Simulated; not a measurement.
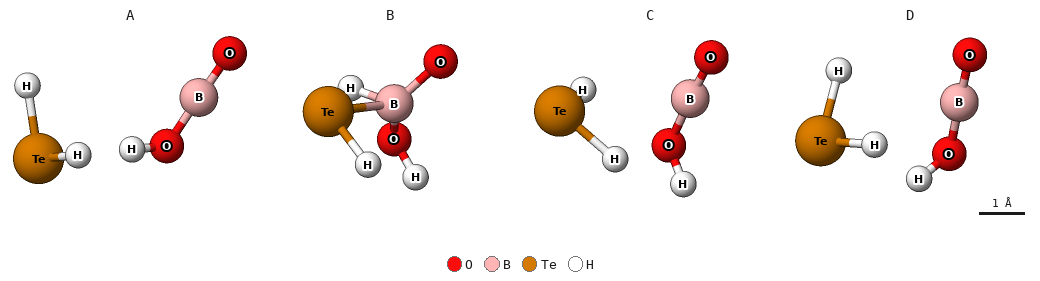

4 geometries from one relaxation of BH3TeO2, in shuffled order. Style: ball-and-stick. Shown from a free direction.

The run was meant to prepare an end point of a later path (hydrogen shift) calculation, from a guessed geometry; whether the relaxed structure still is that end point isn't judged here.

Level of theory: RKS B3LYP/def2-SVPD. Settings: no spin polarisation; force threshold 0.02 eV/Å; at most 50 steps.

Put them in the order of the run, from the start to the converged end.

Answer. B, C, D, A. They are steps 0, 7, 20, 35, at +5.321 eV, +0.313 eV, +0.090 eV relative to the last. Over 32 accepted moves (35 points after the start) the energy falls by 5.321 eV. The largest force component goes from 8.4 to 0.0093 eV/Å. The line search rejected the trial steps at points 13, 27, 30 of the run, counted from 0. The forces were under the threshold at step 32 (counted from 0), but the run went on from there. The largest move after the best rigid fit is that of an H atom, 2.22 Å. By element the largest moves are H 2.22 Å, B 1.75 Å, O 1.58 Å, Te 1.33 Å. Some distances before and after: B–H 1.170 → 4.433 Å, B–Te 2.156 → 4.401 Å, O–Te 3.106 → 5.348 Å, H–Te 2.203 → 1.670 Å. New bonds form: H–Te (2.20 → 1.67 Å). Bonds break: B–H (1.17 → 4.43 Å), B–Te (2.16 → 4.40 Å). Bond angles that change, for instance: O–B–O 118.6° → 177.8°, B–O–H 107.2° → 118.9°.

Run time: the B3LYP/def2-SVPD relaxation behind this (7 atoms in its input) took 2.5 min on 2 threads of Arm Neoverse V1, with a peak memory of 0.32 GiB. Launch command: `dft run input.yaml --threads 2 --pin off --max-ram 3072MiB --backend cpu --events-out ev --progress --plain --runs-dir out`. The host was shared, and the program was a development build.
